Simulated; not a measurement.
# One shape, several levels: triplet H3S+

We compute a comparison of 3 runs (UHF/6-31G, USVWN5/6-31G, UMP2/3-21G) of triplet H3S+. 

Program for the calculation: unnamed code.

## (1) The system as given

The species is H3S+ (4 atoms), meant as a triplet with charge +1. SMILES of the parent species: `[SH3+]`. The coordinates come from a GFN2-xTB relaxation. That shape belongs to the parent species and isn't relaxed for this state.

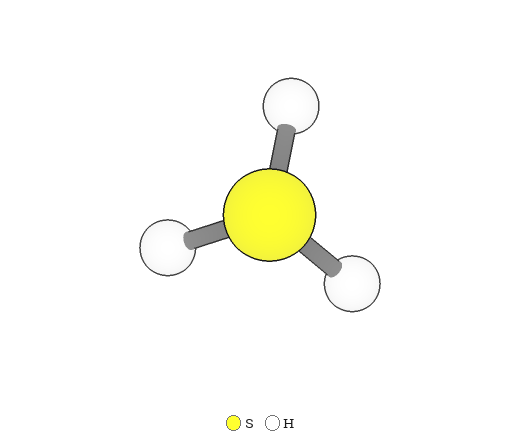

Viewed from a chosen angle; sulfur yellow, hydrogen white.

## (2) A single-point energy at UHF/6-31G (run 1)

molecule.yaml reads:

```yaml
crystal:
  periodic: [false, false, false]
  atoms:
    - symbol: S
      position_ang: [0.301620, -0.100910, -0.445950]
    - symbol: H
      position_ang: [0.848020, 0.280920, 0.734350]
    - symbol: H
      position_ang: [-0.494150, -1.037930, 0.125030]
    - symbol: H
      position_ang: [-0.655500, 0.857920, -0.413440]
basis:
  gaussian: {orbitals: 6-31G}
magnetization: {spin_polarized: true, initial_magnetization: 2}
total_charge: 1
hamiltonian: {xc: hf}
accuracy: high
```

Command:

```
$ dft run molecule.yaml --threads 1 --pin off --max-ram 2610MiB --events-out events.jsonl --progress --plain --runs-dir runs
```

Output:

```text
Warning: RAYON_NUM_THREADS=1 ignored (pool sized by the plan → 1); use --threads N
Functional definition: HF
  name "HF"
  exchange = exact_x
  correlation = 0
410 factors; integrals over basis functions are off by at most 3.6e-9 eV
mean field evaluation 1: about -10844.9244 eV, gradient 6.6e0 eV
mean field evaluation 2: about -10844.9325 eV, gradient 6.6e0 eV
mean field evaluation 4: about -10845.3509 eV, gradient 8.7e-1 eV
mean field evaluation 8: about -10845.4321 eV, gradient 2.8e-1 eV
mean field evaluation 16: about -10845.4643 eV, gradient 1.1e-8 eV
mean field evaluation 32: about -10845.4243 eV, gradient 2.7e-1 eV
mean field evaluation 64: about -10845.4634 eV, gradient 1.2e-2 eV
mean field evaluation 96: about -10843.5885 eV, gradient 3.9e0 eV
mean field evaluation 128: about -10845.3586 eV, gradient 5.9e-2 eV
mean field -10845.46430852 eV, -398.5634620184 hartree, gradient 8.4e-8 eV, S^2 2.010685; 3 other end points of the search recorded, 0 dependent functions left out
reference -10845.46430852 eV, -398.5634620184 hartree; 10, 8 occupied and 9, 11 virtual orbitals, 410 factors
Total energy: -10845.46430852 eV, -398.5634620184 hartree
```

Run time: 0.24 s. Hardware: 1 thread of Arm Neoverse V2, shared host.

## (3) A single-point energy at USVWN5/6-31G (run 2)

job.yaml reads:

```yaml
crystal:
  periodic: [false, false, false]
  atoms:
    - {symbol: S, position_ang: [0.301620, -0.100910, -0.445950]}
    - {symbol: H, position_ang: [0.848020, 0.280920, 0.734350]}
    - {symbol: H, position_ang: [-0.494150, -1.037930, 0.125030]}
    - {symbol: H, position_ang: [-0.655500, 0.857920, -0.413440]}
basis:
  gaussian:
    orbitals: 6-31G
total_charge: 1
magnetization:
  spin_polarized: true
  initial_magnetization: 2
hamiltonian:
  xc: {name: SVWN5}
accuracy: high
```

Command:

```
$ dft run job.yaml --threads 1 --pin off --max-ram 2610MiB --events-out events.jsonl --progress --plain --runs-dir runs
```

Output:

```text
Warning: RAYON_NUM_THREADS=1 ignored (pool sized by the plan → 1); use --threads N
Functional definition: SVWN5
  name "SVWN5"
  exchange = slater_x
  correlation = vwn5_c
410 factors; integrals over basis functions are off by at most 3.6e-9 eV
mean field evaluation 1: about -10825.2676 eV, gradient 1.2e1 eV
mean field evaluation 2: about -10824.8571 eV, gradient 1.3e1 eV
mean field evaluation 4: about -10825.9836 eV, gradient 5.1e0 eV
mean field evaluation 8: about -10826.0368 eV, gradient 4.8e0 eV
mean field evaluation 16: about -10826.3186 eV, gradient 3.1e-4 eV
mean field evaluation 32: about -10826.3191 eV, gradient 9.2e-3 eV
mean field evaluation 64: about -10825.1620 eV, gradient 2.6e0 eV
mean field -10826.31913431 eV, -397.8598898434 hartree, gradient 8.9e-8 eV, S^2 2.000715; 8 other end points of the search recorded, 0 dependent functions left out
reference -10826.31913625 eV, -397.8598899145 hartree; 10, 8 occupied and 9, 11 virtual orbitals, 410 factors
Total energy: -10826.31913625 eV, -397.8598899145 hartree
```

Wall time 2.1 s (1 thread of Arm Neoverse V2, shared host).

## (4) A single-point energy at UMP2/3-21G (run 3)

input.yaml reads:

```yaml
crystal:
  periodic: [false, false, false]
  atoms:
    - {symbol: S, position_ang: [0.301620, -0.100910, -0.445950]}
    - {symbol: H, position_ang: [0.848020, 0.280920, 0.734350]}
    - {symbol: H, position_ang: [-0.494150, -1.037930, 0.125030]}
    - {symbol: H, position_ang: [-0.655500, 0.857920, -0.413440]}
basis:
  gaussian:
    orbitals: 3-21G.json
total_charge: 1
magnetization:
  spin_polarized: true
  initial_magnetization: 2
accuracy: high
correlation:
  method: mp2
  frozen_orbitals: {H: 0, S: 5}
```

The basis set 3-21G is read from a file made from the Basis Set Exchange's data (not shown).

Command:

```
$ dft run input.yaml --threads 1 --pin off --max-ram 2610MiB --events-out events.jsonl --progress --plain --runs-dir runs
```

Output:

```text
Warning: RAYON_NUM_THREADS=1 ignored (pool sized by the plan → 1); use --threads N
Functional definition: HF
  name "HF"
  exchange = exact_x
  correlation = 0
362 factors; integrals over basis functions are off by at most 4.2e-9 eV
mean field evaluation 1: about -10792.5839 eV, gradient 6.6e0 eV
mean field evaluation 2: about -10792.5982 eV, gradient 6.6e0 eV
mean field evaluation 4: about -10792.9860 eV, gradient 9.2e-1 eV
mean field evaluation 8: about -10793.0733 eV, gradient 2.6e-1 eV
mean field evaluation 16: about -10793.0980 eV, gradient 2.3e-8 eV
mean field evaluation 32: about -10792.9763 eV, gradient 6.9e-1 eV
mean field -10793.09798164 eV, -396.6390350007 hartree, gradient 2.3e-8 eV, S^2 2.010930; 6 other end points of the search recorded, 0 dependent functions left out
5 core orbitals not correlated: weight in the atoms' cores, before any rotation towards them, 1.000 or more for the frozen orbitals, at most 0.000 for the correlated occupied ones
reference -10793.09798164 eV, -396.6390350007 hartree; 5, 3 occupied and 9, 11 virtual orbitals, 362 factors
second order -1.48121615 eV of doubles, -0.00000000 eV of singles
Total energy: -10794.57919779 eV, -396.6934686901 hartree
```

It took 0.18 s on 1 thread of Arm Neoverse V2, shared host.

## (5) Overview of the runs

| run | level | frozen core orbitals | energy (Eh) | ⟨S²⟩ | wall time |
| --- | --- | --- | --- | --- | --- |
| 1 | UHF/6-31G | – | -398.563462 | 2.011 | 0.24 s |
| 2 | USVWN5/6-31G | – | -397.859890 | 2.001 | 2.1 s |
| 3 | UMP2/3-21G | 5 | -396.693469 | 2.011 | 0.18 s |

## (6) Outcome

| quantity | value |
| --- | --- |
| run 3: total energy | -396.69347 Eh |
| run 3: correlation energy (5 core orbitals frozen) | -54.4 mEh |
| run 3: ⟨S²⟩ of the reference determinant | 2.011 |

All runs together took 2.5 s, the longest 2.1 s.
